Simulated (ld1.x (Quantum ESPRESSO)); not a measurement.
# A TM potential for Tb, from input to tests

Task: generate the file, and judge it by its errors in other configurations, its logarithmic derivatives, its ghosts and its cutoff.

Program: ld1.x (Quantum ESPRESSO) 7.5. Reference atom: PBE, scalar-relativistic, spherical and spin-unpolarised. All values are calculated.

## Step 1: The atom and the settings

Typed settings, in words:

```
element                 : terbium (Tb, Z = 65)
type                    : norm-conserving Troullier–Martins (Kleinman–Bylander form)
frozen core             : [Xe]
valence charge          : 11
reference configuration : 4f9 5d0 6s2 6p0
partial waves           : 6s (bound): rc 3.25 bohr; 6p (bound, empty): rc 3.95 bohr; 5d (bound, empty): rc 2.80 bohr; 4f (bound): rc 1.40 bohr
local potential         : all-electron potential smoothed inside 2.15 bohr (lloc = -2)
core correction         : Bessel-smoothed model core inside 1.30 bohr
```

## Step 2: Generation

The input, Tb.in:

```
 &input
   title='Tb', zed=65., rel=1, dft='PBE', iswitch=3,
   config='[Xe] 4f9 5d0 6s2 6p0',
   nld=4, rlderiv=4.30, eminld=-2.0, emaxld=5.0, deld=0.02
 /
 &inputp
   pseudotype=2, tm=.true., lloc=-2, rcloc=2.15,
   nlcc=.true., new_core_ps=.true., rcore=1.30,
   file_pseudopw='Tb.UPF', file_wfcaegen='ae.wfc', file_wfcncgen='nc.wfc', file_beta='beta', file_chi='chi'
 /
4
6S  1  0   2.00   0.00  3.25  3.25  0.0
6P  2  1   0.00   0.00  3.95  3.95  0.0
5D  3  2   0.00   0.00  2.80  2.80  0.0
4F  4  3   9.00   0.00  1.40  1.40  0.0
 &test
   configts(1)='4f9 5d0 6s2 6p0'
 /
```

The run is started by

```console
ld1.x < Tb.in > Tb.out
```

What the program wrote to Tb.out (without the banner and most projector matrices):

```text
     Program LD1 v.7.5
     --------------------------- All-electron run ----------------------------

     Tb
     scalar relativistic calculation

     atomic number is 65.00
     dft =PBE   lsd =0 sic =0 latt =0  beta=0.20 tr2=1.0E-14
     Exchange-correlation= PBE
                           (   1   4   3   4   0   0   0)
     mesh =1263 r(mesh) =  99.54529 a.u. xmin = -7.00 dx = 0.01250
     1 Ry =  13.60569312 eV, c = 137.03599908

     n l     nl                  e(Ry)          e(Ha)          e(eV)
     1 0     1S 1( 2.00)     -3811.8057     -1905.9029    -51862.2592
     2 0     2S 1( 2.00)      -631.8709      -315.9354     -8597.0414
     2 1     2P 1( 6.00)      -561.4285      -280.7143     -7638.6239
     3 0     3S 1( 2.00)      -140.1452       -70.0726     -1906.7726
     3 1     3P 1( 6.00)      -118.4253       -59.2126     -1611.2582
     4 0     4S 1( 2.00)       -27.7556       -13.8778      -377.6348
     4 1     4P 1( 6.00)       -20.6065       -10.3033      -280.3658
     3 2     3D 1(10.00)       -90.1443       -45.0722     -1226.4764
     5 0     5S 1( 2.00)        -3.4900        -1.7450       -47.4834
     5 1     5P 1( 6.00)        -1.8249        -0.9125       -24.8292
     4 2     4D 1(10.00)       -10.7983        -5.3992      -146.9188
     4 3     4F 1( 9.00)        -0.2226        -0.1113        -3.0293
     5 2     5D 1( 0.00)        -0.0956        -0.0478        -1.3001
     6 0     6S 1( 2.00)        -0.2723        -0.1361        -3.7045
     6 1     6P 1( 0.00)        -0.0861        -0.0431        -1.1719

     final scf error:  9.3E-15 reached in  29 iterations

     Etot =  -23417.890058 Ry,  -11708.945029 Ha, -318616.625721 eV

     Ekin =   25206.987023 Ry,   12603.493512 Ha,  342958.529995 eV
     Encl =  -57232.422066 Ry,  -28616.211033 Ha, -778686.771319 eV
     Eh   =    9119.289929 Ry,    4559.644965 Ha,  124074.260275 eV
     Exc  =    -511.744945 Ry,    -255.872472 Ha,   -6962.644673 eV

     normalization and overlap integrals

     s(1S/1S) =  1.000000  <r> =   0.0215  <r2> =    0.0006  r(max) =   0.0136
     s(2S/2S) =  1.000000  <r> =   0.0915  <r2> =    0.0099  r(max) =   0.0772
     s(2P/2P) =  1.000000  <r> =   0.0809  <r2> =    0.0080  r(max) =   0.0632
     s(3S/3S) =  1.000000  <r> =   0.2393  <r2> =    0.0655  r(max) =   0.2205
     s(3P/3P) =  1.000000  <r> =   0.2381  <r2> =    0.0657  r(max) =   0.2150
     s(4S/4S) =  1.000000  <r> =   0.5414  <r2> =    0.3309  r(max) =   0.5031
     s(4P/4P) =  1.000000  <r> =   0.5736  <r2> =    0.3743  r(max) =   0.5289
     s(3D/3D) =  1.000000  <r> =   0.2165  <r2> =    0.0551  r(max) =   0.1761
     s(5S/5S) =  1.000000  <r> =   1.3267  <r2> =    1.9829  r(max) =   1.1772
     s(5P/5P) =  1.000000  <r> =   1.5733  <r2> =    2.8232  r(max) =   1.3507
     s(4D/4D) =  1.000000  <r> =   0.6238  <r2> =    0.4517  r(max) =   0.5491
     s(4F/4F) =  1.000000  <r> =   0.9101  <r2> =    1.1651  r(max) =   0.5561
     s(5D/5D) =  1.000000  <r> =   3.4626  <r2> =   15.4701  r(max) =   2.1183
     s(6S/6S) =  1.000000  <r> =   4.1636  <r2> =   19.7612  r(max) =   3.5364
     s(6P/6P) =  1.000000  <r> =   5.9742  <r2> =   41.2636  r(max) =   4.8337

     ------------------------ End of All-electron run ------------------------

     --------------------- Generating NC pseudopotential ---------------------

      Generating local potential from pseudized AE potential:
      Matching radius rcloc =   2.1500
      Enforcing V''(0)=0 (lloc=-2)

      Local pseudo, rcloc= 2.172 Estimated cut-off energy=     6.86 Ry

      Computing core charge for nlcc:

       r > 1.30 : true rho core
      Core charge pseudized with two Bessel functions
      Integrated core pseudo-charge :  12.86

      Wfc   6S  rcut= 3.240  Using Troullier-Martins method

      Wfc   6P  rcut= 3.958  Using Troullier-Martins method

      Wfc   5D  rcut= 2.789  Using Troullier-Martins method

      Wfc   4F  rcut= 1.385  Using Troullier-Martins method

     ------------------- End of pseudopotential generation -------------------

     [... the all-electron block is printed once more ...]


     Computing logarithmic derivative in   4.29256
     Computing logarithmic derivative in   4.29256
     Computing the partial wave expansion
     R is outside the sphere for l=    0 j= 0.00
     R is outside the sphere for l=    1 j= 0.00
     R is outside the sphere for l=    2 j= 0.00
     R is outside the sphere for l=    3 j= 0.00

     ---------------------- Testing the pseudopotential ----------------------

     Tb
     scalar relativistic calculation

     atomic number is 65.00   valence charge is 11.00
     dft =PBE   lsd =0 sic =0 latt =0  beta=0.20 tr2=1.0E-14
     mesh =1263 r(mesh) =  99.54529 xmin = -7.00 dx = 0.01250

     n l     nl             e AE (Ry)        e PS (Ry)    De AE-PS (Ry)
     4 3     4F   1( 9.00)       -0.22265       -0.22265       -0.00000
     3 2     5D   1( 0.00)       -0.09556       -0.09556       -0.00000
     1 0     6S   1( 2.00)       -0.27228       -0.27228        0.00000
     2 1     6P   1( 0.00)       -0.08613       -0.08613       -0.00000

     eps = 4.0E-15  iter = 12

     Etot =  -23417.890058 Ry,  -11708.945029 Ha, -318616.625721 eV
     Etotps =  -107.346954 Ry,     -53.673477 Ha,   -1460.529711 eV

     Ekin =     246.190249 Ry,     123.095125 Ha,    3349.588980 eV
     Encl =    -196.343467 Ry,     -98.171733 Ha,   -2671.388957 eV
     Ehrt =      90.160510 Ry,      45.080255 Ha,    1226.696230 eV
     Ecxc =     -38.882892 Ry,     -19.441446 Ha,    -529.028690 eV
     (Ecc =     -17.031582 Ry,      -8.515791 Ha,    -231.726480 eV)
     Epseu=    -208.471355 Ry,    -104.235677 Ha,   -2836.397275 eV

     ---------------------- End of pseudopotential test ----------------------
```

It took 4.2 s on 1 thread of Neoverse-V1, shared host. This counts the later configuration tests of the new file too.

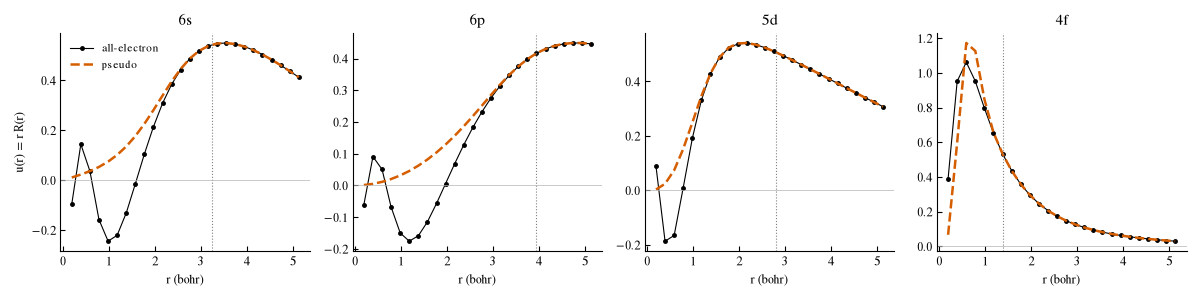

Bound waves of the atom and their pseudo partners (6s, 6p, 5d, 4f), with the matching radii dotted. The curves join 26 sampled radii, too few to resolve the innermost nodes.

(Part 1 of 2 ends here.)
